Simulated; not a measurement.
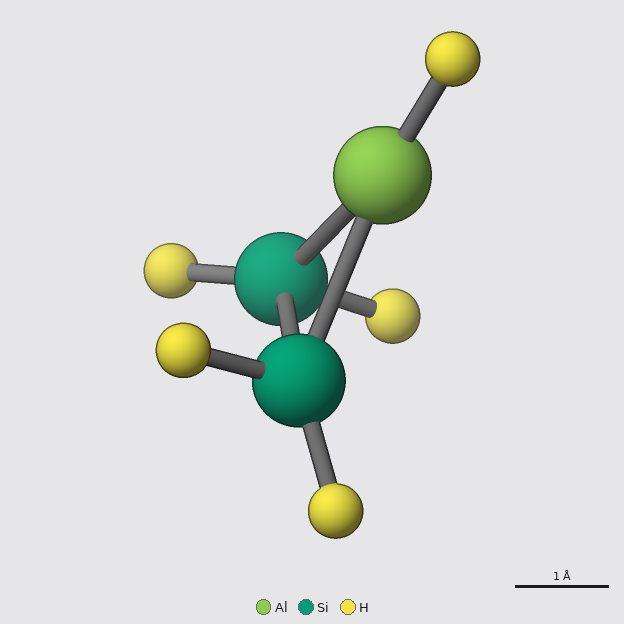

Source: calculation with the program.

A ball-and-stick model of a molecule. Every bond is drawn as one stick, whatever its order.

Count the atoms of each element.

Answer. AlH5Si2, 8 atoms: 1 aluminium, 5 hydrogen and 2 silicon.

How many bonds of each kind are drawn?

Answer. 4 Si–H, 2 Al–Si, 1 Si–Si, 1 Al–H. Sticks follow a distance rule.

Timing: the PBE0-D4/def2-TZVP run behind this (8 atoms in its input) took 12 s of wall time on 2 threads of Arm Neoverse V2. The host was shared, so the time is rough. The program was a development build.
